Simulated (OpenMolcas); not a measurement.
# HS (SMILES [SH]): a chain of runs

Wanted: the energy (UHF/3-21G), then a single-point energy (CASSCF(3,3)/3-21G), then the energy (CASPT2(3,3)/3-21G), then a single-point energy (SC-NEVPT2(3,3)/3-21G), then the energy (MRCI(3,3)/3-21G) of HS. 

Program for the calculation: OpenMolcas 26.06.

3 further runs of the same task are left out: 3 set aside as unsound or not needed.

## 1. The system as given

The species is HS (2 atoms), meant as a doublet with charge 0. As SMILES, `[SH]`. The S1–H2 distance was set to 2.018 Å, away from the relaxed value.

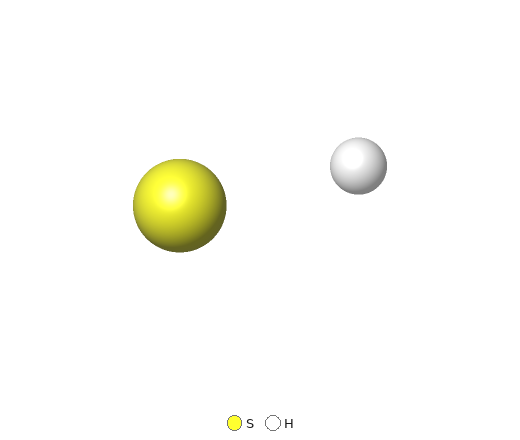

Viewed from a chosen angle; sulfur yellow, hydrogen white.

## 2. The energy at UHF/3-21G (run 1)

step1.input

```
* HS Hartree-Fock

&GATEWAY
 BasLib
 $CurrDir
 Coord
 2
 angstrom
 S        1.149151      -0.375630       0.590936
 H       -0.574560       0.187810      -0.295460
 Basis
 3-21G
 Group
 NoSym

&SEWARD

&SCF
 UHF
 Spin
 2
 Scramble
 0.25
 PrOrbitals
 1 1
```

The basis set 3-21G is read from a file made from the Basis Set Exchange's data (not shown).

Command:

```bash
$ export MOLCAS_MEM=1860
$ pymolcas step1.input > step1.log
```

The log of the run:

```text
--- Start Module: gateway ---
[...]
--- Stop Module: gateway /rc=_RC_ALL_IS_WELL_ ---
--- Start Module: seward ---
[...]
      Basis functions           15
--- Stop Module: seward /rc=_RC_ALL_IS_WELL_ ---
--- Start Module: scf ---
[...]
       Convergence after  22 Iterations
[...]
::    Total SCF energy                               -396.0641490926
[...]
      Total spin, S                                     0.7570237544
[...]
      Total electronic charge=   17.000000
      Total            charge=   -0.000000
[...]
      Dipole Moment (debye):
      Origin of the operator (angstrom)=    1.0965   -0.3584    0.5638
                   X= -4.7783E-01               Y=  1.5619E-01               Z= -2.4572E-01           Total=  5.5955E-01
      Quadrupole Moment (debye*angstrom):
[...]
--- Stop Module: scf /rc=_RC_ALL_IS_WELL_ ---
[...]
```

Wall time 1.9 s (1 thread of Arm Neoverse V1, shared host); peak memory 0.37 GiB.

## 3. The energy at CASSCF(3,3)/3-21G (run 2)

step2.inp

```
* HS CASSCF

&GATEWAY
 BasLib=$CurrDir
 Coord
 2
 angstrom
 S        1.149151      -0.375630       0.590936
 H       -0.574560       0.187810      -0.295460
 Basis=3-21G
 Group=NoSym

&SEWARD

&RASSCF
 FileOrb=$CurrDir/step1.UnaOrb
 Spin=2
 Nactel=3 0 0
 Inactive=7
 Ras2=3
 OrbListing=Nothing
```

The basis set 3-21G is read from a file made from the Basis Set Exchange's data (not shown).

Command:

```bash
$ export MOLCAS_MEM=1860
$ pymolcas step2.inp > step2.log
```

The log of the run:

```text
--- Start Module: gateway ---
[...]
--- Stop Module: gateway /rc=_RC_ALL_IS_WELL_ ---
--- Start Module: seward ---
[...]
      Basis functions           15
--- Stop Module: seward /rc=_RC_ALL_IS_WELL_ ---
--- Start Module: rasscf ---
[...]
      Number of active orbitals                  3
[...]
      Spin quantum number                      0.5
[...]
      Active orbitals                            3
[...]
      Number of CSFs                             8
[...]
      Number of root(s) required                 1
[...]
      Convergence after  9 iterations
[...]
      printout of CI-coefficients larger than  0.05 for root  1
      energy=    -396.091167
      conf/sym  111     Coeff  Weight
             1  2u0  -0.94355 0.89028
             4  udu  -0.12078 0.01459
             6  uud  -0.06973 0.00486
             8  0u2  -0.30045 0.09027
      Natural orbitals and occupation numbers for root  1
      sym 1:   1.800006   1.000000   0.199994
      ************************************************************************************************************************
      *                                                    Final results                                                     *
[...]
::    RASSCF root number  1 Total energy:   -396.09116662
[...]
      Total electronic charge=   17.000000
      Total            charge=   -0.000000
[...]
      Dipole Moment (debye):
      Origin of the operator (angstrom)=    1.0965   -0.3584    0.5638
                   X= -4.8745E-01               Y=  1.5934E-01               Z= -2.5067E-01           Total=  5.7082E-01
      Quadrupole Moment (debye*angstrom):
[...]
--- Stop Module: rasscf /rc=_RC_ALL_IS_WELL_ ---
[...]
```

It took 1.7 s on 1 thread of Arm Neoverse V1, shared host; peak memory 0.37 GiB.

## 4. A single-point energy at CASPT2(3,3)/3-21G (run 3)

step3.input

```
* HS CASPT2

&GATEWAY
  BASLIB=$CurrDir
  COORD
  2
  angstrom
  S        1.149151      -0.375630       0.590936
  H       -0.574560       0.187810      -0.295460
  BASIS=3-21G
  GROUP=NoSym

&SEWARD

&RASSCF
  FILEORB=$CurrDir/step2.RasOrb
  SPIN=2
  NACTEL=3 0 0
  INACTIVE=7
  RAS2=3
  ORBLISTING=Nothing

&CASPT2
  IMAGINARY=0.1
  FROZEN=5
```

The basis set 3-21G is read from a file made from the Basis Set Exchange's data (not shown).

Command:

```bash
$ export MOLCAS_MEM=1860
$ pymolcas step3.input > step3.log
```

The log of the run:

```text
--- Start Module: gateway ---
[...]
--- Stop Module: gateway /rc=_RC_ALL_IS_WELL_ ---
[...]
      Basis functions           15
[...]
--- Start Module: rasscf ---
[...]
      Number of active orbitals                  3
[...]
      Spin quantum number                      0.5
[...]
      Active orbitals                            3
[...]
      Number of CSFs                             8
[...]
      Number of root(s) required                 1
[...]
      Convergence after  4 iterations
[...]
      printout of CI-coefficients larger than  0.05 for root  1
      energy=    -396.091167
      conf/sym  111     Coeff  Weight
             1  2u0  -0.94355 0.89028
             4  udu  -0.12078 0.01459
             6  uud  -0.06973 0.00486
             8  0u2  -0.30045 0.09027
      Natural orbitals and occupation numbers for root  1
      sym 1:   1.800005   1.000000   0.199995
      ************************************************************************************************************************
      *                                                    Final results                                                     *
[...]
::    RASSCF root number  1 Total energy:   -396.09116662
[...]
      Total electronic charge=   17.000000
      Total            charge=   -0.000000
[...]
      Dipole Moment (debye):
      Origin of the operator (angstrom)=    1.0965   -0.3584    0.5638
                   X= -4.8747E-01               Y=  1.5934E-01               Z= -2.5067E-01           Total=  5.7083E-01
      Quadrupole Moment (debye*angstrom):
[...]
--- Stop Module: rasscf /rc=_RC_ALL_IS_WELL_ ---
--- Start Module: caspt2 ---
[...]
 ###    WARNING: User changed nr of frozen orbitals.                         ###
 ###############################################################################
[...]
      E2 (Variational):          -0.0250230606
      Total energy:            -396.1161896783
[...]
      Reference weight:           0.98883
[...]
::    CASPT2 Root  1     Total energy:   -396.11618968
[...]
--- Stop Module: caspt2 /rc=_RC_ALL_IS_WELL_ ---
[...]
```

It took 1.8 s on 1 thread of Arm Neoverse V1, shared host; peak memory 0.37 GiB.

## 5. The energy at SC-NEVPT2(3,3)/3-21G (run 4)

step4.input

```
&GATEWAY
 BasLib=$CurrDir
 Coord
 2
 angstrom
 S        1.149151      -0.375630       0.590936
 H       -0.574560       0.187810      -0.295460
 Basis=3-21G
 Group=NoSym

&SEWARD

&RASSCF
 FileOrb=$CurrDir/step2.RasOrb
 Spin=2
 Nactel=3 0 0
 Inactive=7
 Ras2=3
 OrbListing=Nothing

&CASPT2
 SC-NEVPT2
 Frozen=5
```

The basis set 3-21G is read from a file made from the Basis Set Exchange's data (not shown).

Command:

```bash
$ export MOLCAS_MEM=1860
$ pymolcas step4.input > step4.log
```

The log of the run:

```text
--- Start Module: gateway ---
[...]
--- Stop Module: gateway /rc=_RC_ALL_IS_WELL_ ---
[...]
      Basis functions           15
[...]
--- Start Module: rasscf ---
[...]
      Number of active orbitals                  3
[...]
      Spin quantum number                      0.5
[...]
      Active orbitals                            3
[...]
      Number of CSFs                             8
[...]
      Number of root(s) required                 1
[...]
      Convergence after  4 iterations
[...]
      printout of CI-coefficients larger than  0.05 for root  1
      energy=    -396.091167
      conf/sym  111     Coeff  Weight
             1  2u0  -0.94355 0.89028
             4  udu  -0.12078 0.01459
             6  uud  -0.06973 0.00486
             8  0u2  -0.30045 0.09027
      Natural orbitals and occupation numbers for root  1
      sym 1:   1.800005   1.000000   0.199995
      ************************************************************************************************************************
      *                                                    Final results                                                     *
[...]
::    RASSCF root number  1 Total energy:   -396.09116662
[...]
      Total electronic charge=   17.000000
      Total            charge=   -0.000000
[...]
      Dipole Moment (debye):
      Origin of the operator (angstrom)=    1.0965   -0.3584    0.5638
                   X= -4.8747E-01               Y=  1.5934E-01               Z= -2.5067E-01           Total=  5.7083E-01
      Quadrupole Moment (debye*angstrom):
[...]
--- Stop Module: rasscf /rc=_RC_ALL_IS_WELL_ ---
--- Start Module: caspt2 ---
[...]
 ###    WARNING: User changed nr of frozen orbitals.                         ###
 ###############################################################################
[...]
      E2 (Variational):          -0.0244142476
[...]
      E2 (Variational):          -0.0243781734
      Total energy:            -396.1155447912
[...]
      Reference weight:           0.98939
[...]
::    SC-NEVPT2 Root  1     Total energy:   -396.11554479
[...]
--- Stop Module: caspt2 /rc=_RC_ALL_IS_WELL_ ---
[...]
```

Run time: 1.7 s. Hardware: 1 thread of Arm Neoverse V1, shared host; peak memory 0.37 GiB.

## 6. The energy at MRCI(3,3)/3-21G (run 5)

step5.inp

```
* HS MRCI

&gateway
 baslib
 $CurrDir
 coord
 2
 angstrom
 S        1.149151      -0.375630       0.590936
 H       -0.574560       0.187810      -0.295460
 basis
 3-21G
 group
 NoSym

&seward

&rasscf
 fileorb
 $CurrDir/step2.RasOrb
 spin
 2
 nactel
 3 0 0
 inactive
 7
 ras2
 3
 orblisting
 Nothing

&motra
 lumorb
 frozen
 5

&guga
 electrons
 7
 spin
 2
 inactive
 2
 active
 3
 ciall
 1

&mrci
 sdci
```

The basis set 3-21G is read from a file made from the Basis Set Exchange's data (not shown).

Command:

```bash
$ export MOLCAS_MEM=1860
$ pymolcas step5.inp > step5.log
```

The log of the run:

```text
--- Start Module: gateway ---
[...]
--- Stop Module: gateway /rc=_RC_ALL_IS_WELL_ ---
[...]
      Basis functions           15
[...]
      Number of active orbitals                  3
[...]
      Spin quantum number                      0.5
[...]
      Active orbitals                            3
[...]
      Number of CSFs                             8
[...]
      Number of root(s) required                 1
[...]
      Convergence after  4 iterations
[...]
      printout of CI-coefficients larger than  0.05 for root  1
      energy=    -396.091167
      conf/sym  111     Coeff  Weight
             1  2u0  -0.94355 0.89028
             4  udu  -0.12078 0.01459
             6  uud  -0.06973 0.00486
             8  0u2  -0.30045 0.09027
      Natural orbitals and occupation numbers for root  1
      sym 1:   1.800005   1.000000   0.199995
      ************************************************************************************************************************
      *                                                    Final results                                                     *
[...]
::    RASSCF root number  1 Total energy:   -396.09116662
[...]
      Dipole Moment (debye):
      Origin of the operator (angstrom)=    1.0965   -0.3584    0.5638
                   X= -4.8747E-01               Y=  1.5934E-01               Z= -2.5067E-01           Total=  5.7083E-01
      Quadrupole Moment (debye*angstrom):
[...]
      *** WARNING: Default frozen orbitals is overwritten by user input.
      *** Default values:   5
[...]
--- Start Module: guga ---
[...]
--- Stop Module: guga /rc=_RC_ALL_IS_WELL_ ---
--- Start Module: mrci ---
[...]
       (But an ACPF correction will be computed)
       USE THE DEFAULT ACPF G-VALUE GFAC=  0.28571428571428570
[...]
                      CI ENERGY:  -396.12142468
[...]
                ACPF CORRECTION:    -0.00036298
[...]
      Total electronic charge=   17.000000
      Total            charge=   -0.000000
[...]
     ACPF CORRECTION:     -0.00036298
[...]
  CI State   1     Total energy:   -396.12142468     QDav:     -0.00051062     QACPF:     -0.00036298
[...]
--- Stop Module: mrci /rc=_RC_ALL_IS_WELL_ ---
[...]
```

It took 1.8 s on 1 thread of Arm Neoverse V1, shared host; peak memory 0.37 GiB.

## 7. Outcome

| quantity | value |
| --- | --- |
| run 1, UHF/3-21G: total energy | -396.06415 Eh |
| run 1, UHF/3-21G: dipole moment | 0.56 D |
| run 1, UHF/3-21G: HOMO energy (highest over α and β) | -10.03 eV |
| run 1, UHF/3-21G: LUMO energy (lowest over α and β) | 0.29 eV |
| run 1, UHF/3-21G: ⟨S²⟩ | 1.330 |
| run 2, CASSCF(3,3)/3-21G: total energy | -396.09117 Eh |
| run 2, CASSCF(3,3)/3-21G: dipole moment (CASSCF density) | 0.57 D |
| run 3, CASPT2(3,3)/3-21G: total energy | -396.11619 Eh |
| run 3, CASPT2(3,3)/3-21G: dipole moment (CASSCF density) | 0.57 D |
| run 4, SC-NEVPT2(3,3)/3-21G: total energy | -396.11554 Eh |
| run 4, SC-NEVPT2(3,3)/3-21G: dipole moment (CASSCF density) | 0.57 D |
| run 5, MRCI(3,3)/3-21G: total energy | -396.12142 Eh |
| run 5, MRCI(3,3)/3-21G: dipole moment (CASSCF density) | 0.57 D |

What this shows: ⟨S²⟩ (run 1, UHF/3-21G) is 1.33 where a pure doublet has 0.75: the reference is spin-contaminated.
